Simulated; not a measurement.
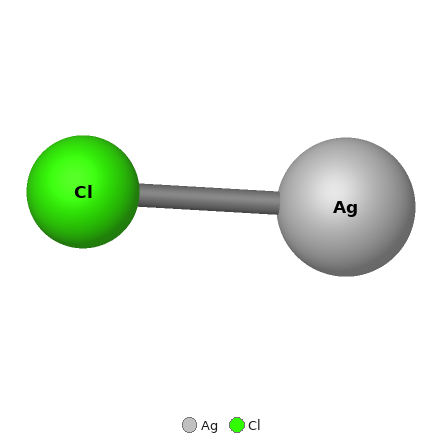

The structure as it stands in the input.

The calculation was set up as follows.

```yaml
crystal:
  periodic: [false, false, false]
  atoms:
    - {symbol: Ag, position_ang: [-0.000000, -0.000000, -1.142891]}
    - {symbol: Cl, position_ang: [0.000000, 0.000000, 1.142891]}
basis:
  gaussian: {orbitals: def2-SVPD}
hamiltonian: {xc: {name: B3LYP}, dispersion: d4}
md: {n_steps: 40, timestep: 0.25, temperature: 700, ensemble: nvt_langevin, seed: 382, friction: 0.01, initial_velocities: maxwell_boltzmann}
```

It was started with:

```sh
dft run in.yaml --threads 2 --pin off --events-out ev --progress --plain --max-ram 5222MiB
```

Output (its end):

```
mean field -16520.46425945 eV, -607.1158635621 hartree, gradient 5.5e-5 eV, S^2 0.000000; 0 other end points of the search recorded, 0 dependent functions left out
the calculation of the forces begins
reference -16520.46445010 eV, -607.1158705681 hartree; 18, 18 occupied and 43, 43 virtual orbitals, 653 factors
md step    39: t =     9.75 fs  T =   547.3 K  F+E_penalty+E_count = -16520.52507179 eV  E_kin = 0.141500 eV  (23 SCF iters)
these checks for a lower state are left out or cut short: starts, cluster_reference, orbital_swaps, neighbouring_geometries, increment
653 factors; integrals over basis functions are off by at most 2.0e-4 eV
mean field -16520.46431588 eV, -607.1158656358 hartree, gradient 5.3e-5 eV, S^2 0.000000; 0 other end points of the search recorded, 0 dependent functions left out
the calculation of the forces begins
reference -16520.46450651 eV, -607.1158726412 hartree; 18, 18 occupied and 43, 43 virtual orbitals, 653 factors
653 factors; integrals over basis functions are off by at most 2.0e-4 eV
mean field -16520.46431588 eV, -607.1158656358 hartree, gradient 5.3e-5 eV, S^2 0.000000; 1 other end points of the search recorded, 0 dependent functions left out
the calculation of the forces begins
reference -16520.46450651 eV, -607.1158726412 hartree; 18, 18 occupied and 43, 43 virtual orbitals, 653 factors
md step    40: t =    10.00 fs  T =   523.7 K  F+E_penalty+E_count = -16520.52512460 eV  E_kin = 0.135376 eV  (29 SCF iters)
Total energy: -16520.52531523 eV, -607.1181073203 hartree
Atom 0 at     0.001931     0.024389    -1.153014 Å, force     0.000285     0.001286    -0.033853 eV/Å
Atom 1 at    -0.017729    -0.064320     1.181806 Å, force    -0.000285    -0.001286     0.033853 eV/Å
Dipole moment:     0.010104     0.045590    -1.199922 e Å
```

Self-consistency was reached.

Run time: the calculation behind this (2 atoms in its input) took 35 s of wall time on 2 threads of Intel Xeon Platinum 8375C. The host was shared with other jobs. The program was a development build.
